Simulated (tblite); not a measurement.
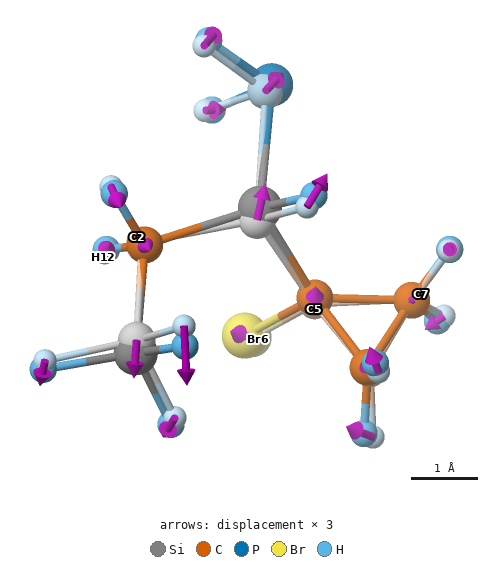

A relaxation of C4H12BrPSi2. The starting structure is drawn faded, the final one solid; purple arrows show the displacements, magnified 3 times. The two geometries are superimposed by the best rigid fit.

The picture is a ball-and-stick view, seen at a tilt.

Computed with tblite, GFN2-xTB geometry optimisation, gas phase. 

> Atoms of which element are displaced furthest, and by how much?

Hydrogen: up to 0.31 Å, against 0.20 Å for phosphorus.

> What happened in the run?

The energy falls by 31.5 kJ/mol in 105 geometry steps. An H atom moves most after the best rigid fit: 0.31 Å. By element the largest moves are H 0.31 Å, P 0.20 Å, Si 0.20 Å, Br 0.19 Å, C 0.13 Å. Near-neighbour distances that change, for instance: C–Si 1.825 → 1.901 Å, C–Si 1.849 → 1.909 Å, H–P 1.424 → 1.383 Å, Br–C 1.910 → 1.950 Å. Among the angles between lasting bonds that change: C–Si–P 107.9° → 116.6°, Si–C–Si 107.7° → 116.0°, C–Si–C 115.5° → 108.4°. The run took 2.1 s on 1 thread of Arm Neoverse N1 (shared host).
